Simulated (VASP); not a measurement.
# How a change of volume changes InAs (F-43m), part 2 of 2

Wanted: the response of InAs to a change of volume, as a table, with a fit that predicts a row left out.

VASP 6.6.1, plane waves and PAW; the level of theory is named at each step.

So far. Step 5 (Band edges, r2SCAN with spin-orbit coupling): The run ends at a pressure of -1.09 GPa.

### Step 6. The whole series

The other members went through these steps as far as the tables show, with the same cutoff and, step by step, the same mesh; 25 runs are not shown. The session took 8.6 core hours (wall time by ranks) on a shared machine.

```
volume over the relaxed volume  volume (Å³/atom)  pressure (GPa)  energy above the unstrained row (meV/atom)
                         0.940            26.555           3.998                                      20.085
                         0.955            26.979           2.869                                      11.001
                         0.970            27.403           1.832                                       4.776
                         0.985            27.826           0.880                                       1.179
                             1            28.250           0.006                                       0.000
                         1.015            28.674          -0.796                                       1.036
                         1.030            29.098          -1.532                                       4.108
                         1.045            29.521          -2.204                                       9.038
                         1.060            29.945          -2.820                                      15.671
```

A cubic of the pressure in ln(V/V₀) through all rows has the slope −B at V₀: B = 56 GPa, and its curvature gives B′ = 4.8.

Band edges at TB-mBJ with spin-orbit coupling, counted from the valence-band top at Γ, spin-orbit pairs averaged, with one row partly withheld:

```
volume over the relaxed volume  gap (eV)  conduction band at Γ (eV)  Δ or X valley along z (eV)  L valley along [111] (eV)  second valence level below the top (eV)  third valence level below the top (eV)
                         0.940     0.827                      0.827                       2.003                      1.645                                    0.000                                   0.321
                         0.955     0.743                      0.743                       2.033                      1.610                                    0.000                                   0.319
                         0.970     0.660                      0.660                       2.061                      1.575                                    0.000                                   0.317
                         0.985     0.579                      0.579                       2.087                      1.540                                    0.000                                   0.316
                             1     0.498                      0.498                       2.113                      1.506                                    0.000                                   0.314
                         1.015         ?                          ?                       2.138                      1.472                                    0.000                                   0.312
                         1.030     0.341                      0.341                       2.162                      1.439                                    0.000                                   0.311
                         1.045     0.265                      0.265                       2.185                      1.406                                    0.000                                   0.309
                         1.060     0.190                      0.190                       2.207                      1.375                                    0.000                                   0.308
```

Conduction masses, in electron masses (the axis is [001]):

```
volume over the relaxed volume  L [111] mass, longitudinal  L [111] mass, transverse along [1-10]
                         0.940                       2.089                                  0.139
                         0.955                       2.038                                  0.138
                         0.970                       2.055                                  0.138
                         0.985                       2.067                                  0.138
                             1                       2.115                                  0.138
                         1.015                       2.147                                  0.138
                         1.030                       2.152                                  0.137
                         1.045                       2.188                                  0.138
                         1.060                       2.128                                  0.137
```

### Step 7. A fit to the known rows

The quantity to fit is the conduction level at Γ above the mean of the three top valence levels at TB-mBJ with spin-orbit coupling: 0.934, 0.850, 0.766, 0.684, 0.603, 0.445, 0.368, 0.293 eV in the rows shown.

A least-squares parabola through the 8 rows shown, with u the logarithm of the volume ratio: E = 0.2887 u² − 5.341 u + 0.6028 (eV), r.m.s. residual 3.3e-4 eV.

For the withheld row, u = 0.01489, the fit gives 0.5233 eV.

### Step 8. Checking the prediction

The calculation gives 0.5231 eV, so the prediction is 0.0002 eV too high.

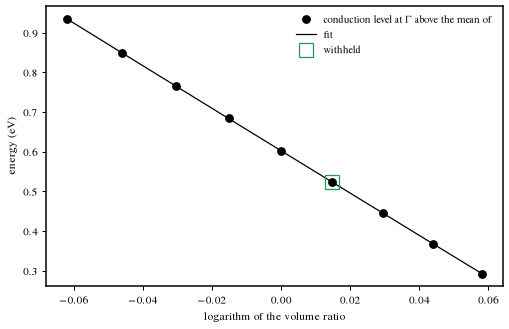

The rows, the fit and the withheld row.

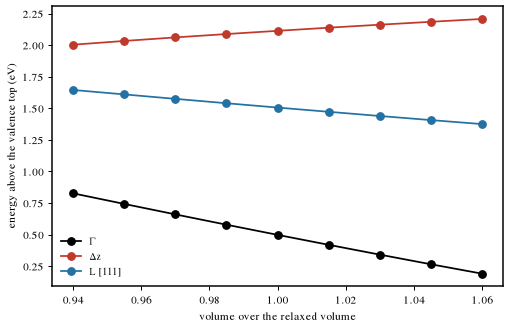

Conduction valleys at TB-mBJ with spin-orbit coupling.

### Step 9. What came out

| Quantity | Value |
| --- | --- |
| bulk modulus | 56 GPa |
| gap of the unstrained cell, TB-mBJ with spin-orbit coupling | 0.50 eV |
| dE/d ln V of the conduction level at Γ above the mean of the three top valence levels, TB-mBJ with spin-orbit coupling | -5.34 eV |
| error of the predicted row | 0.2 meV |

In words: At TB-mBJ with spin-orbit coupling the lowest conduction valley is Γ throughout, and the gap runs between 0.19 and 0.83 eV. At r2SCAN with spin-orbit coupling the gap falls under 0.05 eV in some or all rows, where bands may have changed order, so that level, though run, gets no table. The gap at PBEsol is under 0.05 eV in some or all rows and is left out; the elastic columns come from such cells and can be uneven. Hole masses are left out throughout, since the top bands are degenerate or cross in many series; of conduction masses, those of the Γ, L and (for Si and Ge under (001) strain) Δ valleys are kept where they change by under an eighth between rows. TB-mBJ is a potential fitted for gaps; it has no energy functional, so its total energies and forces mean nothing, and its bands tend to come out too narrow. Δ or X levels are the lowest on their line, refined by a parabola unless they lie at X; the gap is read from all points sampled and can differ from the lowest valley by some meV, or by tens of meV where strain moves the valence top off Γ. Temperature, zero-point motion and excitons are left out.

Measured cost of this study's runs, whether or not they are used above (VASP, InAs, 2 atoms, cutoff 450 eV), on shared hosts:

| run | level | k-mesh | hardware | runs | wall time |
| --- | --- | --- | --- | --- | --- |
| cell relaxation | PBEsol | 9×9×9 | 12 MPI ranks of AMD EPYC 7R43 (Zen 3) | 2 | 13 to 27 s each |
| relaxation of atoms | PBEsol | 9×9×9 | 3 MPI ranks of AMD EPYC 7R43 (Zen 3) | 9 | 17 to 31 s each |
| SCF and bands | TB-mBJ, spin-orbit | 7×7×7 | 3 MPI ranks of AMD EPYC 7R43 (Zen 3) | 9 | 5.1 to 9.5 min each |
| SCF and bands | r2SCAN, spin-orbit | 7×7×7 | 3 MPI ranks of AMD EPYC 7R43 (Zen 3) | 9 | 8.7 to 13 min each |

[Lines on the potential files, build, host, timing and source positions are cut from VASP's logs without a mark.]

[Logs are printed without paths, hosts, clocks, repeated set-up lines and the standing remarks that a program may print on its own settings, such as how far it seeks lower states.]

[Hosts, paths, dates, database ids (printed as entryN), source tags and the programs' standing remarks are cut or masked in the printed files.]

[In band tables of VASP the shares of atoms and orbitals are scaled to a sum of 1 inside the atoms' spheres.]
